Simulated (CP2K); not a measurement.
# BH2Cl (SMILES BCl), step by step

We compute a structure relaxation (singlet BH2Cl, HF/DZVP-MOLOPT-PBE0-GTH), then energy and gradient (doublet BH2Cl+, UHF/DZVP-MOLOPT-PBE0-GTH), then a structure relaxation (doublet BH2Cl+, UHF/DZVP-MOLOPT-PBE0-GTH), then energy and gradient (singlet BH2Cl, HF/DZVP-MOLOPT-PBE0-GTH) of BClH2. 

The calculation is run with CP2K 2026.2.

## Step 1: The structure to begin with

BH2Cl: 4 atoms, total charge 0, spin state singlet. As SMILES, `BCl`. Geometry: relaxed at PBE0-D4/def2-TZVP. The run starts from this shape.

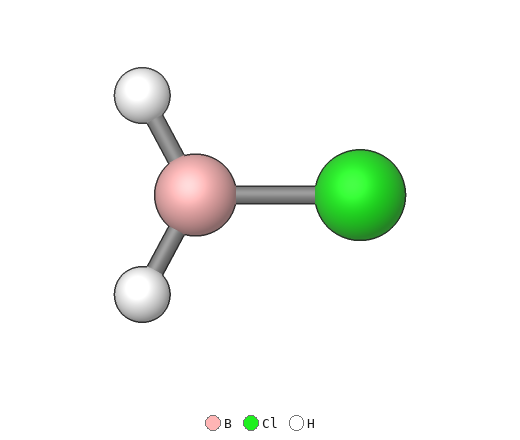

Viewed from a chosen angle; boron pink, chlorine green, hydrogen white.

## Step 2: A structure relaxation at HF/DZVP-MOLOPT-PBE0-GTH (core potential, admm exchange PBEX, admm type ADMM2, ngrids 5) (run 1)

File run.inp:

```
&GLOBAL
 PROJECT_NAME run
 RUN_TYPE GEO_OPT
 PRINT_LEVEL LOW
&END GLOBAL

&FORCE_EVAL
 METHOD Quickstep
 &DFT
  BASIS_SET_FILE_NAME BASIS_MOLOPT_UZH
  BASIS_SET_FILE_NAME BASIS_ADMM_UZH
  POTENTIAL_FILE_NAME POTENTIAL_UZH
  &QS
   METHOD GPW
   EPS_DEFAULT 1.0E-10
  &END QS
  &MGRID
   CUTOFF 350
   REL_CUTOFF 50
   NGRIDS 5
  &END MGRID
  &POISSON
   PERIODIC NONE
   POISSON_SOLVER WAVELET
  &END POISSON
  &SCF
   SCF_GUESS ATOMIC
   EPS_SCF 5.0E-07
   MAX_SCF 150
   ADDED_MOS 3
   &DIAGONALIZATION
    ALGORITHM STANDARD
   &END DIAGONALIZATION
   &MIXING
    METHOD DIRECT_P_MIXING
    ALPHA 0.4
   &END MIXING
  &END SCF
  &XC
   &XC_FUNCTIONAL NONE
   &END XC_FUNCTIONAL
   &HF
    FRACTION 1
    &SCREENING
     EPS_SCHWARZ 1.0E-09
    &END SCREENING
    &MEMORY
     MAX_MEMORY 1750
    &END MEMORY
   &END HF
  &END XC
  &AUXILIARY_DENSITY_MATRIX_METHOD
   ADMM_TYPE ADMM2
   EXCH_CORRECTION_FUNC PBEX
  &END AUXILIARY_DENSITY_MATRIX_METHOD
  &PRINT
   &MOMENTS
    PERIODIC F
    REFERENCE COM
    MAX_MOMENT 1
   &END MOMENTS
   &MULLIKEN OFF
   &END MULLIKEN
   &HIRSHFELD OFF
   &END HIRSHFELD
  &END PRINT
 &END DFT
 &SUBSYS
  &CELL
   ABC 9.5 9.5 9.5
   PERIODIC NONE
  &END CELL
  &COORD
   UNIT bohr
   B     -0.2205310     0.0410071    -0.1422964
   Cl     2.5794762    -0.7470087     1.3628705
   H     -2.0904150    -1.0573018     0.4542902
   H     -0.1636503     1.6493530    -1.7132257
  &END COORD
  &TOPOLOGY
   &CENTER_COORDINATES
   &END CENTER_COORDINATES
  &END TOPOLOGY
  &KIND B
   BASIS_SET ORB DZVP-MOLOPT-PBE0-GTH-q3
   BASIS_SET AUX_FIT admm-dzp-q3
   POTENTIAL GTH-PBE0-q3
  &END KIND
  &KIND Cl
   BASIS_SET ORB DZVP-MOLOPT-PBE0-GTH-q7
   BASIS_SET AUX_FIT admm-dzp-q7
   POTENTIAL GTH-PBE0-q7
  &END KIND
  &KIND H
   BASIS_SET ORB DZVP-MOLOPT-PBE0-GTH-q1
   BASIS_SET AUX_FIT admm-dzp-q1
   POTENTIAL GTH-PBE0-q1
  &END KIND
 &END SUBSYS
&END FORCE_EVAL

&MOTION
 &GEO_OPT
  OPTIMIZER LBFGS
  MAX_ITER 60
  MAX_FORCE 4.5E-04
  RMS_FORCE 3.0E-04
 &END GEO_OPT
 &PRINT
  &TRAJECTORY
   &EACH
    GEO_OPT 1
   &END EACH
  &END TRAJECTORY
  &FORCES ON
   &EACH
    GEO_OPT 1
   &END EACH
  &END FORCES
  &RESTART OFF
  &END RESTART
  &RESTART_HISTORY OFF
  &END RESTART_HISTORY
 &END PRINT
&END MOTION
```

Command:

```bash
OMP_NUM_THREADS=2 cp2k.psmp run.inp > run.out
```

Standard output:

```text
CP2K| version string:                                       CP2K version 2026.2
[...]
 GLOBAL| Method name                                                        CP2K
[...]
 GLOBAL| Run type                                                        GEO_OPT
[...]
                             - Atoms:                                          4
[...]
                             - Spherical basis functions:                     36
[...]
 Number of electrons:                                                         12
[...]
     1 P_Mix/Diag. 0.40E+00    1.5     0.93474211       -17.5052193897 -1.75E+01
[...]
  *** SCF run converged in    17 steps ***
[...]
 ENERGY| Total FORCE_EVAL ( QS ) energy [hartree]            -18.631705484481323
[...]
 OPT| Step number                                                              1
[...]
 OPT| Total energy [hartree]                                      -18.6322139280
[...]
 OPT| Step number                                                              3
[...]
 OPT| Total energy [hartree]                                      -18.6323787025
[...]
 OPT| Step number                                                              4
[...]
 OPT| Total energy [hartree]                                      -18.6323796605
[...]
 ***                    GEOMETRY OPTIMIZATION COMPLETED                      ***
[...]
    11 DIIS/Diag.  0.21E-06    0.9     0.00000016       -18.6323796605 -1.22E-12
  *** SCF run converged in    11 steps ***
[...]
  Overlap energy of the core charge distribution:               0.00000134199392
  Self energy of the core charge distribution:                -42.61379607031436
  Core Hamiltonian energy:                                     10.55373477862018
  Hartree energy:                                              17.69329343549963
  Exchange-correlation energy:                                 -0.02648082784383
  Hartree-Fock Exchange energy:                                -4.23913231847496
  Total energy:                                               -18.63237966051942
[...]
  Dipole moment [Debye]
    X= -0.9971650E+00 Y=  0.2806065E+00 Z= -0.5359611E+00  Total=      1.1663329
 ENERGY| Total FORCE_EVAL ( QS ) energy [hartree]            -18.632379660519419
[...]
```

Run time: 94 s. Hardware: 2 threads of Intel Xeon 6975P-C (Granite Rapids), shared host; peak memory 0.93 GiB.

The path in brief:

```csv
step,energy from the first frame kept (eV)
0,0.0000
1,-0.0138
2,-0.0180
3,-0.0183
4,-0.0183
```

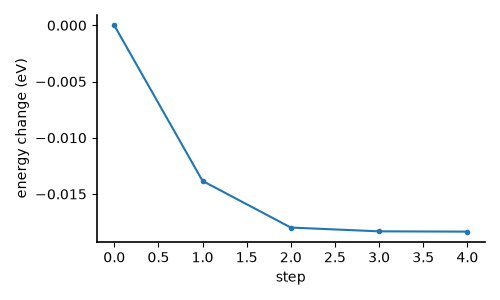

Energy along the run.

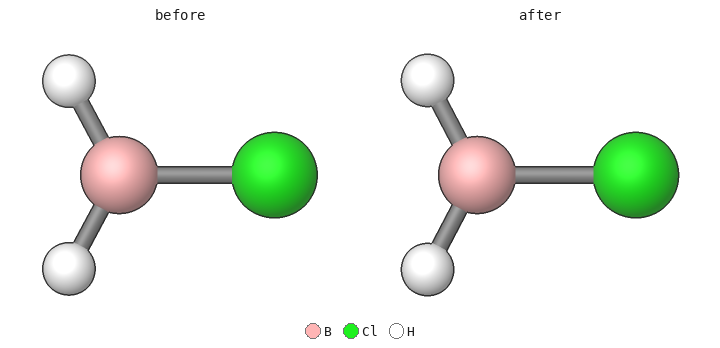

Before and after, at one scale.

After the run. Bond lengths: B1–Cl2 1.771 Å, B1–H3 1.194 Å, B1–H4 1.194 Å. Angles: Cl2–B1–H3 117.6°, Cl2–B1–H4 117.6°, H3–B1–H4 124.8°.

## Step 3: The doublet cation: energy and forces at UHF/DZVP-MOLOPT-PBE0-GTH (core potential, admm exchange PBEX, admm type ADMM2, ngrids 5) (run 2)

File calc.inp:

```
&GLOBAL
   PROJECT calc
   RUN_TYPE ENERGY_FORCE
   PRINT_LEVEL MEDIUM
&END GLOBAL

&FORCE_EVAL
   METHOD QUICKSTEP
   &DFT
      BASIS_SET_FILE_NAME BASIS_MOLOPT_UZH
      BASIS_SET_FILE_NAME BASIS_ADMM_UZH
      POTENTIAL_FILE_NAME POTENTIAL_UZH
      CHARGE 1
      MULTIPLICITY 2
      UKS T
      &QS
         METHOD GPW
         EPS_DEFAULT 1.0E-10
      &END QS
      &MGRID
         CUTOFF 350
         REL_CUTOFF 50
         NGRIDS 5
      &END MGRID
      ! cluster boundary conditions
      &POISSON
         PERIODIC NONE
         POISSON_SOLVER WAVELET
      &END POISSON
      ! self-consistent field
      &SCF
         SCF_GUESS ATOMIC
         EPS_SCF 5.0E-07
         MAX_SCF 40
         &OT ON
            MINIMIZER DIIS
            PRECONDITIONER FULL_ALL
         &END OT
         &OUTER_SCF
            EPS_SCF 5.0E-07
            MAX_SCF 5
         &END OUTER_SCF
      &END SCF
      ! exchange and correlation
      &XC
         &XC_FUNCTIONAL NONE
         &END XC_FUNCTIONAL
         ! exact exchange
         &HF
            FRACTION 1
            &SCREENING
               EPS_SCHWARZ 1.0E-09
               SCREEN_ON_INITIAL_P F
            &END SCREENING
            &INTERACTION_POTENTIAL
               POTENTIAL_TYPE COULOMB
            &END INTERACTION_POTENTIAL
            &MEMORY
               MAX_MEMORY 1750
            &END MEMORY
         &END HF
      &END XC
      &AUXILIARY_DENSITY_MATRIX_METHOD
         ADMM_TYPE ADMM2
         EXCH_CORRECTION_FUNC PBEX
      &END AUXILIARY_DENSITY_MATRIX_METHOD
      &PRINT
         &MOMENTS
            PERIODIC F
            REFERENCE COM
            MAX_MOMENT 1
         &END MOMENTS
         &MO_CUBES
            NLUMO 3
            NHOMO -1
            WRITE_CUBE F
         &END MO_CUBES
         &HIRSHFELD OFF
         &END HIRSHFELD
      &END PRINT
   &END DFT
   &SUBSYS
      &CELL
         ABC [angstrom] 9.5 9.5 9.5
         PERIODIC NONE
      &END CELL
      &COORD
         UNIT bohr
         B      8.4892412     8.7272749     8.9974075
         Cl    11.3512711     7.9218831    10.5358108
         H      6.6247146     7.6151031     9.6089701
         H      8.5661984    10.3424616     7.4249324
      &END COORD
      &TOPOLOGY
         &CENTER_COORDINATES
         &END CENTER_COORDINATES
      &END TOPOLOGY
      &KIND B
         BASIS_SET ORB DZVP-MOLOPT-PBE0-GTH-q3
         BASIS_SET AUX_FIT admm-dzp-q3
         POTENTIAL GTH-PBE0-q3
      &END KIND
      &KIND Cl
         BASIS_SET ORB DZVP-MOLOPT-PBE0-GTH-q7
         BASIS_SET AUX_FIT admm-dzp-q7
         POTENTIAL GTH-PBE0-q7
      &END KIND
      &KIND H
         BASIS_SET ORB DZVP-MOLOPT-PBE0-GTH-q1
         BASIS_SET AUX_FIT admm-dzp-q1
         POTENTIAL GTH-PBE0-q1
      &END KIND
   &END SUBSYS
   ! extra output
   &PRINT
      &FORCES ON
      &END FORCES
   &END PRINT
&END FORCE_EVAL
```

Command:

```bash
OMP_NUM_THREADS=2 cp2k.psmp -i calc.inp > calc.out 2>&1
```

Standard output (excerpt; [...] marks lines left out):

```text
CP2K| version string:                                       CP2K version 2026.2
[...]
 GLOBAL| Method name                                                        CP2K
[...]
 GLOBAL| Run type                                                   ENERGY_FORCE
[...]
 DFT| Spin unrestricted (spin-polarized) Kohn-Sham calculation               UKS
 DFT| Multiplicity                                                             2
[...]
 DFT| Charge                                                                   1
[...]
 QS| Method:                                                                 GPW
[...]
 QS| Density cutoff [a.u.]:                                                175.0
[...]
 QS| Relative density cutoff [a.u.]:                                        25.0
[...]
                             - Atoms:                                          4
[...]
                             - Spherical basis functions:                     36
[...]
 Number of electrons:                                                          6
[...]
     1 OT DIIS     0.15E+00    2.0     0.10286392       -17.0461994505 -1.70E+01
[...]
    24 OT DIIS     0.15E+00    1.4     0.00000041       -18.2319303952 -2.15E-11
  *** SCF run converged in    24 steps ***
[...]
  Overlap energy of the core charge distribution:               0.00000134200038
  Self energy of the core charge distribution:                -42.61379607031436
  Core Hamiltonian energy:                                     10.13971087126419
  Hartree energy:                                              18.20212014257046
  Exchange-correlation energy:                                 -0.02549138721223
  Hartree-Fock Exchange energy:                                -3.93447529352946
  Total energy:                                               -18.23193039522101
[...]
                     Mulliken Population Analysis
 #  Atom  Element  Kind  Atomic population (alpha,beta) Net charge  Spin moment
       1     B        1         1.233751     1.324778     0.441471    -0.091028
       2     Cl       2         3.737480     2.790031     0.472489     0.947450
       3     H        3         0.514383     0.442596     0.043021     0.071787
[...]
  Dipole moment [Debye]
    X= -0.1345211E+01 Y=  0.3785506E+00 Z= -0.7230621E+00  Total=      1.5734396
[...]
 HOMO - LUMO gap [eV] :   11.339545
 ENERGY| Total FORCE_EVAL ( QS ) energy [hartree]            -18.231930395256512
[...]
```

Wall time 1.7 min (2 threads of Intel Xeon 6975P-C (Granite Rapids), shared host); peak memory 1.1 GiB.

## Step 4: The doublet cation: a structure relaxation at UHF/DZVP-MOLOPT-PBE0-GTH (core potential, admm exchange PBEX, admm type ADMM2, ngrids 5) (run 3)

File calc.inp:

```
&GLOBAL
    PROJECT_NAME calc
    RUN_TYPE GEO_OPT
    PRINT_LEVEL LOW
&END GLOBAL
&FORCE_EVAL
    METHOD Quickstep
    &DFT
        BASIS_SET_FILE_NAME BASIS_MOLOPT_UZH
        BASIS_SET_FILE_NAME BASIS_ADMM_UZH
        POTENTIAL_FILE_NAME POTENTIAL_UZH
        CHARGE 1
        MULTIPLICITY 2
        SPIN_POLARIZED T
        &QS
            METHOD GPW
            EPS_DEFAULT 1.0E-10
        &END QS
        &MGRID
            CUTOFF 350
            REL_CUTOFF 50
            NGRIDS 5
        &END MGRID
        &POISSON
            PERIODIC NONE
            POISSON_SOLVER WAVELET
        &END POISSON
        &SCF
            SCF_GUESS ATOMIC
            EPS_SCF 5.0E-07
            MAX_SCF 40
            &OT
                MINIMIZER DIIS
                PRECONDITIONER FULL_ALL
            &END OT
            &OUTER_SCF
                EPS_SCF 5.0E-07
                MAX_SCF 5
            &END OUTER_SCF
        &END SCF
        &XC
            &XC_FUNCTIONAL NONE
            &END XC_FUNCTIONAL
            &HF
                FRACTION 1
                &SCREENING
                    EPS_SCHWARZ 1.0E-09
                &END SCREENING
                &MEMORY
                    MAX_MEMORY 1750
                &END MEMORY
            &END HF
        &END XC
        &AUXILIARY_DENSITY_MATRIX_METHOD
            ADMM_TYPE ADMM2
            EXCH_CORRECTION_FUNC PBEX
        &END AUXILIARY_DENSITY_MATRIX_METHOD
        &PRINT
            &MOMENTS
                PERIODIC F
                REFERENCE COM
                MAX_MOMENT 1
            &END MOMENTS
            &MULLIKEN OFF
            &END MULLIKEN
            &HIRSHFELD OFF
            &END HIRSHFELD
        &END PRINT
    &END DFT
    &SUBSYS
        &CELL
            ABC 9.5 9.5 9.5
            PERIODIC NONE
        &END CELL
        &COORD
            UNIT bohr
            B      8.4892412     8.7272749     8.9974075
            Cl    11.3512711     7.9218831    10.5358108
            H      6.6247146     7.6151031     9.6089701
            H      8.5661984    10.3424616     7.4249324
        &END COORD
        &TOPOLOGY
            &CENTER_COORDINATES
            &END CENTER_COORDINATES
        &END TOPOLOGY
        &KIND B
            BASIS_SET ORB DZVP-MOLOPT-PBE0-GTH-q3
            BASIS_SET AUX_FIT admm-dzp-q3
            POTENTIAL GTH-PBE0-q3
        &END KIND
        &KIND Cl
            BASIS_SET ORB DZVP-MOLOPT-PBE0-GTH-q7
            BASIS_SET AUX_FIT admm-dzp-q7
            POTENTIAL GTH-PBE0-q7
        &END KIND
        &KIND H
            BASIS_SET ORB DZVP-MOLOPT-PBE0-GTH-q1
            BASIS_SET AUX_FIT admm-dzp-q1
            POTENTIAL GTH-PBE0-q1
        &END KIND
    &END SUBSYS
&END FORCE_EVAL
&MOTION
    &GEO_OPT
        OPTIMIZER LBFGS
        MAX_ITER 60
        MAX_FORCE 4.5E-04
        RMS_FORCE 3.0E-04
    &END GEO_OPT
    &PRINT
        &TRAJECTORY
            &EACH
                GEO_OPT 1
            &END EACH
        &END TRAJECTORY
        &FORCES ON
            &EACH
                GEO_OPT 1
            &END EACH
        &END FORCES
        &RESTART OFF
        &END RESTART
        &RESTART_HISTORY OFF
        &END RESTART_HISTORY
    &END PRINT
&END MOTION
```

Command:

```bash
OMP_NUM_THREADS=2 cp2k.psmp -i calc.inp -o calc.out
```

Standard output:

```text
CP2K| version string:                                       CP2K version 2026.2
[...]
 GLOBAL| Method name                                                        CP2K
[...]
 GLOBAL| Run type                                                        GEO_OPT
[...]
                             - Atoms:                                          4
[...]
                             - Spherical basis functions:                     36
[...]
 Number of electrons:                                                          6
[...]
     1 OT DIIS     0.15E+00    2.1     0.10286392       -17.0461994505 -1.70E+01
[...]
  *** SCF run converged in    24 steps ***
[...]
 ENERGY| Total FORCE_EVAL ( QS ) energy [hartree]            -18.231930395260417
[...]
 OPT| Step number                                                              1
[...]
 OPT| Total energy [hartree]                                      -18.2345437101
[...]
 OPT| Step number                                                              5
[...]
 OPT| Total energy [hartree]                                      -18.2357968304
[...]
 OPT| Step number                                                              6
[...]
 OPT| Total energy [hartree]                                      -18.2357988453
[...]
 ***                    GEOMETRY OPTIMIZATION COMPLETED                      ***
[...]
    12 OT DIIS     0.15E+00    1.4     0.00000050       -18.2357988453 -3.48E-11
  *** SCF run converged in    12 steps ***
[...]
  Overlap energy of the core charge distribution:               0.00000158149565
  Self energy of the core charge distribution:                -42.61379607031436
  Core Hamiltonian energy:                                     10.10574772166804
  Hartree energy:                                              18.23176228170226
  Exchange-correlation energy:                                 -0.02476664368712
  Hartree-Fock Exchange energy:                                -3.93474771611655
  Total energy:                                               -18.23579884525209
[...]
  Ideal and single determinant S**2 :                    0.750000       0.760706
[...]
  Dipole moment [Debye]
    X= -0.1716630E+01 Y=  0.4829458E+00 Z= -0.9225755E+00  Total=      2.0077852
 ENERGY| Total FORCE_EVAL ( QS ) energy [hartree]            -18.235798845252088
[...]
```

It took 4.8 min on 2 threads of Intel Xeon 6975P-C (Granite Rapids), shared host; peak memory 1.2 GiB.

The path in brief:

```csv
step,energy from the first frame kept (eV)
0,0.0000
1,-0.0711
2,-0.0981
3,-0.1025
4,-0.1052
5,-0.1052
6,-0.1053
```

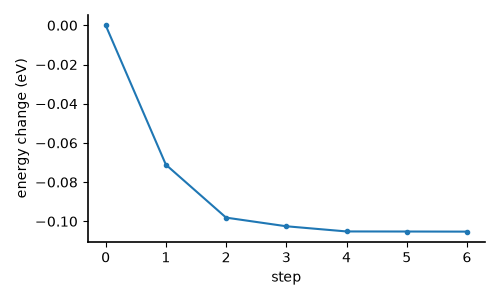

Energy along the run.

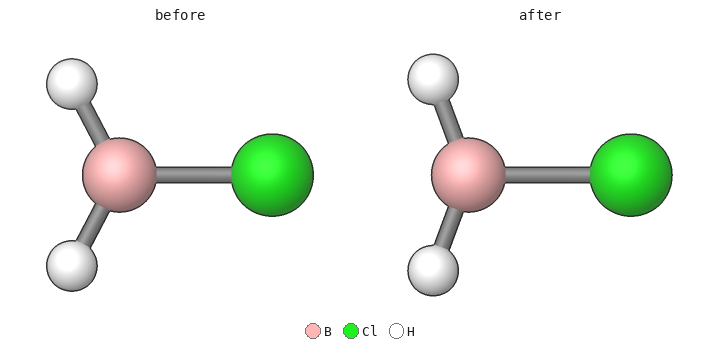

Before and after, at one scale.

After the run. Bond lengths: B1–Cl2 1.885 Å, B1–H3 1.185 Å, B1–H4 1.185 Å. Angles: Cl2–B1–H3 110.3°, Cl2–B1–H4 110.3°, H3–B1–H4 139.5°.

[end of part 1 of 2]
